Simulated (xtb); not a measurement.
**Run report: C$_{2}$H$_{2}$Br$_{2}$CuS$_{2}$ (charge −2), frequency calculation (part 1 of 2)**

- system: C$_{2}$H$_{2}$Br$_{2}$CuS$_{2}$, charge −2, multiplicity 2
- method: GFN2-xTB (xtb 6.7.1 later snapshot)

The geometry was optimised with GFN2-xTB.

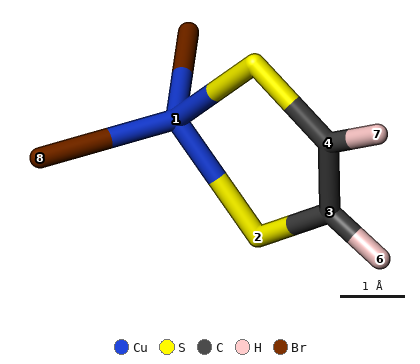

The input geometry (stick view, seen at a tilt; atoms are numbered from 1 in the order of the input). Sticks mark near contacts. Bond lengths as drawn: Br–Cu 2.38 Å, Cu–S 2.29 Å, C–C 1.34 Å, C–H 1.09 Å and C–S 1.72 Å.

### Input (mol.xyz)
```
9
start
Cu    -1.12975    -1.13540    -0.03721
S      0.93073    -1.02326     0.95950
C      1.33445     0.55729     0.41314
C      0.56118     1.35161    -0.34668
S     -1.00571     0.96591    -0.94309
H      2.31404     0.90765     0.73468
H      0.92122     2.33838    -0.63372
Br    -2.82815    -1.20055     1.62324
Br    -1.09800    -2.76163    -1.76987
```

### File detailed.inp
```
$hess
   sccacc=3
$end
```

Run on 1 thread of Arm Neoverse V2, 24 GiB of memory available, shared host.

Command:
```bash
xtb mol.xyz -I detailed.inp --chrg -2 -u 1 --gfn 2 --hess -P 1 > mol.out 2> xtb.err
```

### Log
```
* xtb version 6.7.1
   ID    Z sym.   atoms
    1   29 Cu     1
    2   16 S      2, 5
    3    6 C      3, 4
    4    1 H      6, 7
    5   35 Br     8, 9

           -------------------------------------------------
          |                Calculation Setup                |
           -------------------------------------------------

          program call               : xtb mol.xyz -I detailed.inp --chrg -2 -u 1 --gfn 2 --hess -P 1
          coordinate file            : mol.xyz
          omp threads                :                     1

           -------------------------------------------------
          |                 G F N 2 - x T B                 |
           -------------------------------------------------

      * Hamiltonian:
        H0-scaling (s, p, d)           1.850000    2.230000    2.230000
        zeta-weighting                 0.500000
      * Dispersion:
        s8                             2.700000
        a1                             0.520000
        a2                             5.000000
        s9                             5.000000
      * Repulsion:
        kExp                           1.500000    1.000000
        rExp                           1.000000
      * Coulomb:
        alpha                          2.000000
        third order                    shell-resolved
        anisotropic                    true
        a3                             3.000000
        a5                             4.000000
        cn-shift                       1.200000
        cn-exp                         4.000000
        max-rad                        5.000000

          ...................................................
          :                      SETUP                      :
          :.................................................:
          :  # basis functions                  60          :
          :  # atomic orbitals                  55          :
          :  # shells                           21          :
          :  # electrons                        49          :
          :  max. iterations                   250          :
          :  Hamiltonian                  GFN2-xTB          :
          :  restarted?                      false          :
          :  GBSA solvation                  false          :
          :  PC potential                    false          :
          :  electronic temp.          300.0000000     K    :
          :  accuracy                    1.0000000          :
          :  -> integral cutoff          0.2500000E+02      :
          :  -> integral neglect         0.1000000E-07      :
          :  -> SCF convergence          0.1000000E-05 Eh   :
          :  -> wf. convergence          0.1000000E-03 e    :
          :  Broyden damping             0.4000000          :
          :  net charge                         -2          :
          :  unpaired electrons                  1          :
          ...................................................

 iter      E             dE          RMSdq      gap      omega  full diag
   1    -24.2223858 -0.242224E+02  0.781E+00    4.08       0.0  T
   2    -24.2581911 -0.358053E-01  0.628E+00    0.44       1.0  T
   3    -24.4390773 -0.180886E+00  0.358E+00    3.21       1.0  T
   4    -24.4478673 -0.879000E-02  0.355E+00    2.77       1.0  T
   5    -24.4644739 -0.166065E-01  0.177E+00    3.13       1.0  T
   6    -24.4467246  0.177492E-01  0.322E+00    2.40       1.0  T
   7    -24.4458025  0.922105E-03  0.316E+00    2.33       1.0  T
   8    -24.4613799 -0.155774E-01  0.222E+00    2.69       1.0  T
   9    -24.4708940 -0.951406E-02  0.134E+00    2.88       1.0  T
  10    -24.4515355  0.193584E-01  0.246E+00    3.07       1.0  T
  11    -24.4723592 -0.208237E-01  0.124E+00    3.06       1.0  T
  12    -24.4782558 -0.589658E-02  0.469E-01    2.99       1.0  T
  13    -24.4792969 -0.104114E-02  0.206E-01    3.03       1.0  T
  14    -24.4792839  0.129925E-04  0.201E-01    3.01       1.0  T
  15    -24.4794175 -0.133586E-03  0.123E-01    3.01       1.0  T
  16    -24.4794582 -0.406170E-04  0.835E-02    3.01       1.0  T
  17    -24.4794802 -0.220346E-04  0.489E-02    3.01       1.0  T
  18    -24.4794918 -0.115680E-04  0.740E-03    3.02       4.5  T
  19    -24.4794920 -0.274903E-06  0.212E-03    3.02      15.7  T
  20    -24.4794919  0.783596E-07  0.443E-03    3.02       7.5  T
  21    -24.4794920 -0.912829E-07  0.113E-03    3.02      29.5  T
  22    -24.4794920 -0.597728E-08  0.167E-04    3.02     199.5  T
  23    -24.4794920  0.169270E-08  0.608E-04    3.02      54.8  T

   *** convergence criteria satisfied after 23 iterations ***

         #    Occupation            Energy/Eh            Energy/eV
      -------------------------------------------------------------
         1        2.0000           -0.5575469             -15.1716
       ...           ...                  ...                  ...
        19        2.0000           -0.1095678              -2.9815
        20        2.0000           -0.1028684              -2.7992
        21        2.0000           -0.1000007              -2.7212
        22        2.0000           -0.0954356              -2.5969
        23        1.9994           -0.0827564              -2.2519
        24        1.6935           -0.0765438              -2.0829
        25        1.3071           -0.0749952              -2.0407 (HOMO)
        26                          0.0358440               0.9754 (LUMO)
        27                          0.0972515               2.6463
        28                          0.1008957               2.7455
        29                          0.2442930               6.6476
        30                          0.2481709               6.7531
       ...                                ...                  ...
        55                          1.3882298              37.7757
      -------------------------------------------------------------
                  HL-Gap            0.1108393 Eh            3.0161 eV
             Fermi-level           -0.0476719 Eh           -1.2972 eV

 SCC (total)                   0 d,  0 h,  0 min,  0.015 sec
 SCC setup                      ...        0 min,  0.000 sec (  0.441%)
 Dispersion                     ...        0 min,  0.000 sec (  0.182%)
 classical contributions        ...        0 min,  0.000 sec (  0.032%)
 integral evaluation            ...        0 min,  0.002 sec ( 10.162%)
 iterations                     ...        0 min,  0.011 sec ( 70.343%)
 molecular gradient             ...        0 min,  0.003 sec ( 17.560%)
 printout                       ...        0 min,  0.000 sec (  1.214%)

         :::::::::::::::::::::::::::::::::::::::::::::::::::::
         ::                     SUMMARY                     ::
         :::::::::::::::::::::::::::::::::::::::::::::::::::::
         :: total energy             -24.365661698165 Eh    ::
         :: gradient norm              0.000032555739 Eh/a0 ::
         :: HOMO-LUMO gap              3.016089753907 eV    ::
         ::.................................................::
         :: SCC energy               -24.479464688766 Eh    ::
         :: -> isotropic ES            0.357957477289 Eh    ::
         :: -> anisotropic ES         -0.037480755978 Eh    ::
         :: -> anisotropic XC         -0.071145370702 Eh    ::
         :: -> dispersion             -0.014552980697 Eh    ::
         :: repulsion energy           0.113802990601 Eh    ::
         :: add. restraining           0.000000000000 Eh    ::
         :: total charge              -1.999999999194 e     ::
         :::::::::::::::::::::::::::::::::::::::::::::::::::::

           -------------------------------------------------
          |                Numerical Hessian                |
           -------------------------------------------------
step length          :   0.00500
SCC accuracy         :   3.00000
Hessian scale factor :   1.00000
frozen atoms in %    :   0.00000    0
RMS gradient         :   0.00003
estimated CPU  time      0.01 min

writing file <hessian>, containing the non-mass-weighted Hessian matrix in atomic units (Eₕ/Bohr²).

 projected vibrational frequencies (cm⁻¹)
eigval :       -0.00    -0.00     0.00     0.00     0.00     0.00
eigval :       27.41    50.60    62.27    62.55   106.27   135.63
eigval :      169.06   193.88   199.15   231.51   313.29   564.62
eigval :      673.28   730.90   785.95   847.00  1181.13  1274.15
eigval :     1505.90  2921.03  2941.75
           -------------------------------------------------
          |                Property Printout                |
           -------------------------------------------------

    * Orbital Energies and Occupations

         #    Occupation            Energy/Eh            Energy/eV
      -------------------------------------------------------------
         1        2.0000           -0.5575476             -15.1716
       ...           ...                  ...                  ...
        13        2.0000           -0.1278902              -3.4801
        14        2.0000           -0.1237410              -3.3672
        15        2.0000           -0.1229234              -3.3449
        16        2.0000           -0.1205301              -3.2798
        17        2.0000           -0.1202434              -3.2720
        18        2.0000           -0.1199705              -3.2646
        19        2.0000           -0.1095679              -2.9815
        20        2.0000           -0.1028694              -2.7992
        21        2.0000           -0.1000016              -2.7212
        22        2.0000           -0.0954362              -2.5970
        23        1.9994           -0.0827572              -2.2519
        24        1.6934           -0.0765437              -2.0829
        25        1.3072           -0.0749959              -2.0407 (HOMO)
        26                          0.0358443               0.9754 (LUMO)
        27                          0.0972516               2.6463
        28                          0.1008958               2.7455
        29                          0.2442931               6.6476
        30                          0.2481708               6.7531
        31                          0.2587080               7.0398
        32                          0.2590071               7.0479
        33                          0.2595155               7.0618
        34                          0.2613872               7.1127
        35                          0.2842611               7.7351
        36                          0.3143542               8.5540
       ...                                ...                  ...
        55                          1.3882295              37.7756
      -------------------------------------------------------------
                  HL-Gap            0.1108402 Eh            3.0161 eV
             Fermi-level           -0.0476721 Eh           -1.2972 eV

     #   Z          covCN         q      C6AA      α(0)
     1  29          3.286     0.301   144.536    27.375
     2  16          1.864    -0.576   167.389    21.776
     3   6          2.925     0.034    27.250     8.561
     4   6          2.925     0.034    27.250     8.561
     5  16          1.864    -0.576   167.389    21.776
     6   1          0.925    -0.058     4.301     3.243
     7   1          0.925    -0.058     4.301     3.243
     8  35          0.805    -0.549   200.529    22.831
     9  35          0.805    -0.549   200.525    22.831
```
